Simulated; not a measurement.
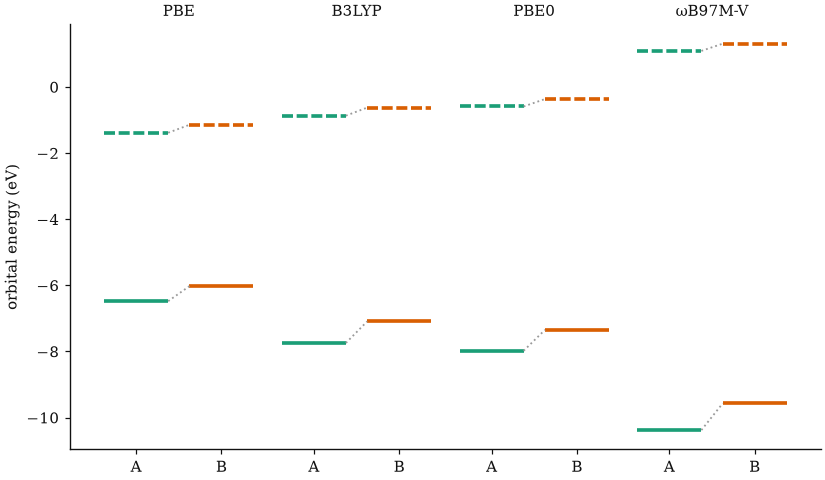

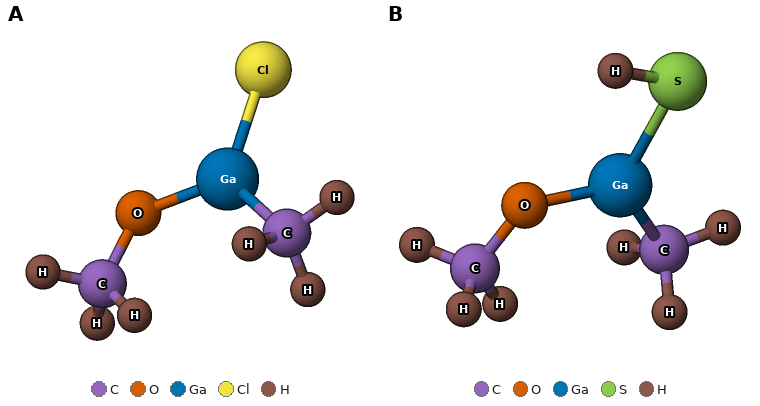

One change: A, C₂H₆ClGaO (SMILES C[O][Ga]([CH3])[Cl]), becomes B, C₂H₇GaOS (SMILES C[O][Ga]([CH3])[SH]). Cl on Ga is replaced by SH. HOMO (solid) and LUMO (dashed) computed in def2-TZVPP at PBE0-D4/def2-TZVP geometries, both minima by their frequencies, gas phase. Empty levels above zero depend strongly on the basis.

### What does the change do to HOMO and LUMO?

PBE: the HOMO rises by 0.46 eV, the LUMO rises by 0.24 eV, and the separation goes from 5.09 to 4.88 eV. B3LYP: the HOMO rises by 0.65 eV, the LUMO rises by 0.24 eV, and the separation goes from 6.87 to 6.47 eV. PBE0: the HOMO rises by 0.63 eV, the LUMO rises by 0.23 eV, and the separation goes from 7.39 to 6.98 eV. ωB97M-V: the HOMO rises by 0.81 eV, the LUMO rises by 0.22 eV, and the separation goes from 11.47 to 10.88 eV.

### Do the functionals agree on the effect?

They agree on the direction for both levels; the HOMO shift lies between 0.46 and 0.81 eV and the LUMO shift between 0.22 and 0.24 eV, while the separations themselves differ by up to 6.4 eV between functionals.

Known limits of this run: one conformer of each flexible molecule.
